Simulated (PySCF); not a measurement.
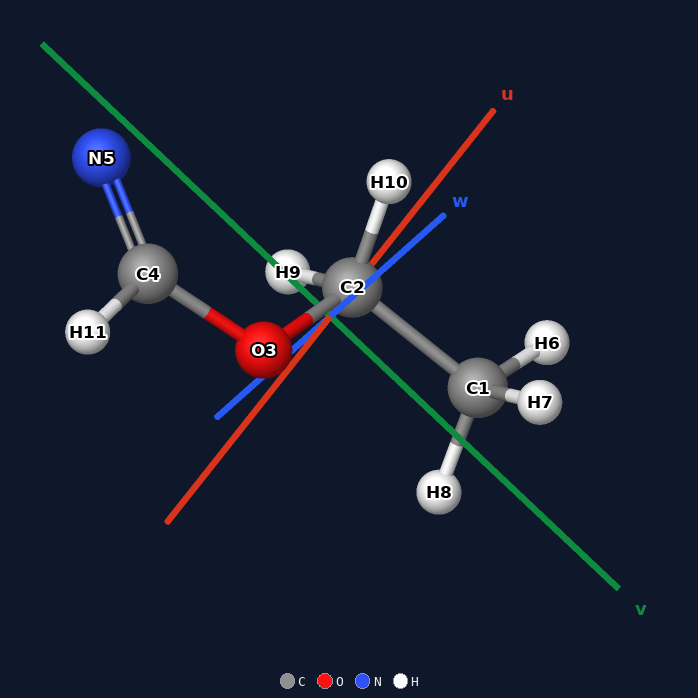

The lines u, v and w are the principal axes of the g tensor. The species is neutral and a spin doublet. The geometry was computed by an optimisation with GFN2-xTB. No frequency run is at hand to confirm it as a minimum. Properties computed with UKS B3LYP, pcH-1 on C H N O, non-relativistic, mean-field spin-orbit, GIAO (PySCF 2.14.0).

Question: Along which axis does g lie farthest from the free-electron value?

Answer: Along w: the shift is 2573 ppm.

Give the principal values and shifts.

```csv
axis,g,shift (ppm)
u,2.00201,−310
v,2.00297,652
w,2.00489,2573
```

Time and hardware: the PySCF run behind this (11 atoms in its input) took 25 s of wall time on one thread of Arm Neoverse V1, with a peak memory of 0.64 GiB. The host was shared with other jobs, which can slow a run.
